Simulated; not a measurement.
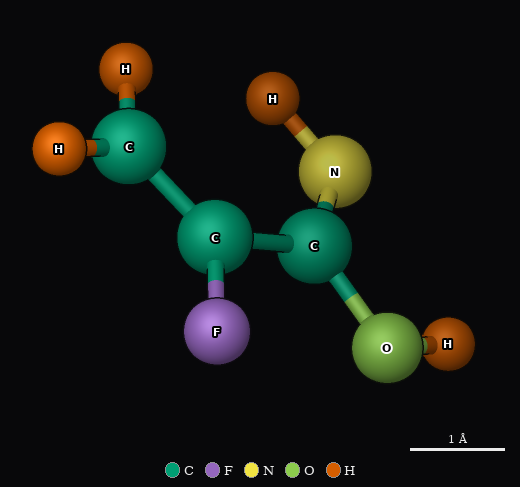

Starting structure of C3H4FNO. A ball-and-stick model, seen from a free direction.

The start comes from PBE-D4/def2-SVP.

All numbers below come from an electronic-structure code, RKS PBE0-D4/def2-TZVP.

Input
```yaml
crystal:
  periodic: [false, false, false]
  atoms:
    - {symbol: C, position_ang: [-0.061600, -1.598527, 0.458504]}
    - {symbol: C, position_ang: [0.609470, -0.479479, 0.134584]}
    - {symbol: F, position_ang: [1.952173, -0.472551, 0.127809]}
    - {symbol: C, position_ang: [-0.005908, 0.833427, -0.239967]}
    - {symbol: N, position_ang: [-1.249400, 1.130162, -0.330682]}
    - {symbol: O, position_ang: [0.936974, 1.765523, -0.497275]}
    - {symbol: H, position_ang: [0.485121, -2.514686, 0.719388]}
    - {symbol: H, position_ang: [-1.158765, -1.615434, 0.468658]}
    - {symbol: H, position_ang: [-1.853575, 0.327515, -0.109304]}
    - {symbol: H, position_ang: [0.428509, 2.572951, -0.728812]}
basis:
  gaussian: {orbitals: def2-TZVP}
hamiltonian: {xc: pbe0, dispersion: d4}
relax: {f_tol: 0.005, max_steps: 150}
```

Command:
```bash
dft run in.yaml --threads 4 --pin off --events-out ev --progress --plain --max-ram 10444MiB
```

**Where does the relaxation end?**

The atom that moves furthest after the best rigid fit is H8 (0.43 Å). Largest moves by element: H 0.43 Å, F 0.42 Å, O 0.26 Å, N 0.17 Å, C 0.13 Å. Among the contacts that change: C1–C2 1.344 → 1.322 Å, C4–N5 1.282 → 1.263 Å, C1–H7 1.098 → 1.081 Å, N5–H9 1.029 → 1.014 Å. Among other motions, groups turn about C2–C4 by about 25°. After 20 accepted moves (24 points after the start) the energy has fallen by 6.55 kJ/mol. The largest force component goes from 0.9 to 0.0019 eV/Å. The line search rejected the trial steps at points 9, 10, 13, 21 of the run, counted from 0. The forces were under the threshold at step 7 (counted from 0), but the run went on from there. Cost: 61 s on 4 threads of Arm Neoverse V2, on a shared host.

The structure at the end:

```xyz
10

C    -0.0486   -1.5357    0.5765
C     0.5867   -0.5080    0.0400
F     1.8816   -0.5934   -0.2659
C    -0.0144    0.8161   -0.2573
N    -1.2307    1.0655   -0.4896
O     0.8980    1.7940   -0.2469
H     0.4691   -2.4669    0.7612
H    -1.0886   -1.4507    0.8557
H    -1.7907    0.2205   -0.5101
H     0.4207    2.6075   -0.4607
```

The end point in the same view:

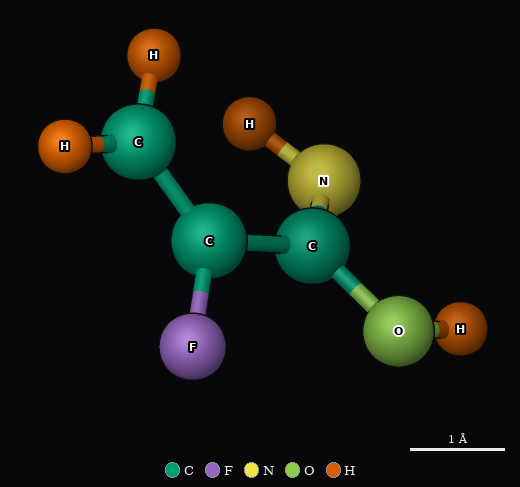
